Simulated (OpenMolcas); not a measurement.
# MoF5 (SMILES [F][Mo]([F])([F])([F])[F]), step by step

Wanted: a series of 10 runs (ROHF/ANO-RCC-MB, CASSCF(1,5)/ANO-RCC-VDZ, CASPT2[IPEA 0](1,5)/ANO-RCC-VDZ, SC-NEVPT2(1,5)/ANO-RCC-VDZ, MC-PDFT[tLSDA](1,5)/ANO-RCC-VDZ, CASPT2(1,5)/ANO-RCC-VDZ) of MoF5. 

The calculation is run with OpenMolcas 26.06.

## Step 1: Starting point

MoF5: 6 atoms, total charge 0, spin state doublet. SMILES: `[F][Mo]([F])([F])([F])[F]`. Geometry: a GFN2-xTB relaxation, a rough one for these elements and not checked as a minimum.

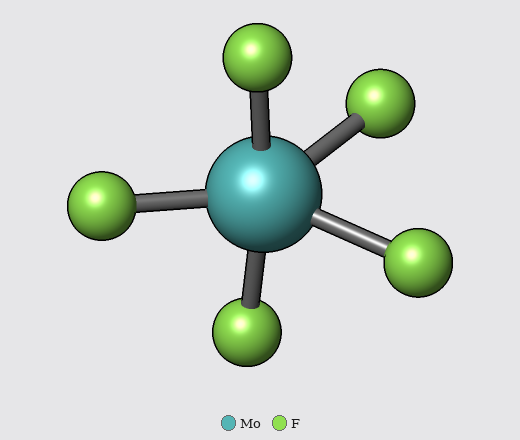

Viewed from a chosen angle; molybdenum teal, fluorine green.

## Step 2: The energy at ROHF/ANO-RCC-MB (DKH2) (run 1)

The input, step1.inp:

```
&GATEWAY
BasisSet
Mo.ANO-RCC-MB....
Mo1 0.155860 0.003080 0.000960 angstrom
End of Basis
BasisSet
F.ANO-RCC-MB....
F2 0.263350 -0.159470 1.718490 angstrom
F3 0.292990 0.169480 -1.714100 angstrom
F4 1.889140 0.004900 0.017120 angstrom
F5 -1.306210 1.118350 -0.191590 angstrom
F6 -1.295140 -1.136350 0.169120 angstrom
End of Basis
&SEWARD
Relativistic = R02E00
&SCF
UHF
Spin = 2
PrOrbitals = 1
&RASSCF
FileOrb = $Project.UnaOrb
Spin = 2
Nactel = 1 0 0
Inactive = 43
Ras2 = 1
OutOrbitals = Canonical
OrbListing = NoCore
```

On the command line:

```console
$ export MOLCAS_MEM=1860
$ pymolcas step1.inp > step1.log
```

The log of the run, shortened:

```text
--- Start Module: gateway ---
[...]
--- Stop Module: gateway /rc=_RC_ALL_IS_WELL_ ---
[...]
      Basis functions           52
[...]
--- Start Module: scf ---
[...]
       Convergence after  21 Iterations
[...]
::    Total SCF energy                              -4543.1836042855
[...]
      Total spin, S                                     0.5023693952
[...]
--- Stop Module: scf /rc=_RC_ALL_IS_WELL_ ---
[...]
--- Start Module: rasscf ---
[...]
      Number of active orbitals                  1
[...]
      Spin quantum number                      0.5
[...]
      Active orbitals                            1
[...]
      Number of CSFs                             1
[...]
      Number of root(s) required                 1
[...]
      Convergence after  9 iterations
[...]
      printout of CI-coefficients larger than  0.05 for root  1
      energy=   -4543.182813
      conf/sym  1     Coeff  Weight
             1  u   1.00000 1.00000
      Natural orbitals and occupation numbers for root  1
      sym 1:   1.000000
      ************************************************************************************************************************
      *                                                    Final results                                                     *
[...]
::    RASSCF root number  1 Total energy:  -4543.18281287
[...]
      Total electronic charge=   87.000000
      Total            charge=   -0.000000
[...]
      Dipole Moment (debye):
      Origin of the operator (angstrom)=    0.0638    0.0013    0.0004
                   X=  1.8708E+00               Y=  3.6869E-02               Z=  1.1874E-02           Total=  1.8712E+00
      Quadrupole Moment (debye*angstrom):
[...]
--- Stop Module: rasscf /rc=_RC_ALL_IS_WELL_ ---
[...]
```

It took 9.9 s on 1 thread of Arm Neoverse V1, shared host; peak memory 0.41 GiB.

## Step 3: The vertical excitations at CASSCF(1,5)/ANO-RCC-VDZ (DKH2, RICD fitting, 5 states averaged) (run 2)

The input, step2.inp:

```
&GATEWAY
BASISSET
Mo.ANO-RCC-MB....
Mo1 0.155860 0.003080 0.000960 angstrom
End of Basis
BASISSET
F.ANO-RCC-MB....
F2 0.263350 -0.159470 1.718490 angstrom
F3 0.292990 0.169480 -1.714100 angstrom
F4 1.889140 0.004900 0.017120 angstrom
F5 -1.306210 1.118350 -0.191590 angstrom
F6 -1.295140 -1.136350 0.169120 angstrom
End of Basis
&SEWARD
RELATIVISTIC=R02E00
&RASSCF
FILEORB=$CurrDir/step1.RasOrb
SPIN=2
NACTEL=1 0 0
INACTIVE=43
RAS2=5
CIROOT=5 5 1
ORBLISTING=Nothing
>>> COPY $Project.RunFile RUNFIL1
>>> COPY $Project.RasOrb INPORB
&GATEWAY
BASISSET
Mo.ANO-RCC-VDZ....
Mo1 0.155860 0.003080 0.000960 angstrom
End of Basis
BASISSET
F.ANO-RCC-VDZ....
F2 0.263350 -0.159470 1.718490 angstrom
F3 0.292990 0.169480 -1.714100 angstrom
F4 1.889140 0.004900 0.017120 angstrom
F5 -1.306210 1.118350 -0.191590 angstrom
F6 -1.295140 -1.136350 0.169120 angstrom
End of Basis
RICD
&SEWARD
RELATIVISTIC=R02E00
>>> COPY $Project.RunFile RUNFIL2
&EXPBAS
&RASSCF
FILEORB=$Project.ExpOrb
SPIN=2
NACTEL=1 0 0
INACTIVE=43
RAS2=5
CIROOT=5 5 1
ORBLISTING=NoCore
```

On the command line:

```console
$ export MOLCAS_MEM=1860
$ pymolcas step2.inp > step2.log
```

The log of the run, shortened:

```text
--- Start Module: gateway ---
[...]
      Basis functions           52
[...]
      Number of active orbitals                  5
[...]
      Spin quantum number                      0.5
[...]
      Active orbitals                            5
[...]
      Number of CSFs                             5
[...]
      Number of root(s) required                 5
[...]
      Convergence after 14 iterations
[...]
      Natural orbitals and occupation numbers for root  1
      sym 1:   1.000000   0.000000   0.000000   0.000000   0.000000
      Natural orbitals and occupation numbers for root  2
      sym 1:  -0.000000   1.000000   0.000000   0.000000   0.000000
      Natural orbitals and occupation numbers for root  3
      sym 1:   0.000000   0.000000   1.000000  -0.000000   0.000000
[...]
::    RASSCF root number  1 Total energy:  -4543.18074807
::    RASSCF root number  2 Total energy:  -4543.16265540
[...]
      Basis functions           81
[...]
--- Start Module: expbas ---
[...]
      Convergence after 14 iterations
[...]
::    RASSCF root number  2 Total energy:  -4543.33265407
::    RASSCF root number  3 Total energy:  -4543.31677513
::    RASSCF root number  4 Total energy:  -4543.25224766
::    RASSCF root number  5 Total energy:  -4543.09315397
[...]
```

Run time: 22 s. Hardware: 1 thread of Arm Neoverse V1, shared host; peak memory 0.41 GiB.

The roots found:

| excited state | energy (eV) |
| --- | --- |
| 1 | 0.405 |
| 2 | 0.838 |
| 3 | 2.593 |
| 4 | 6.923 |

Run 3 isn't shown in full; the table further down has it.

[end of part 1 of 2]
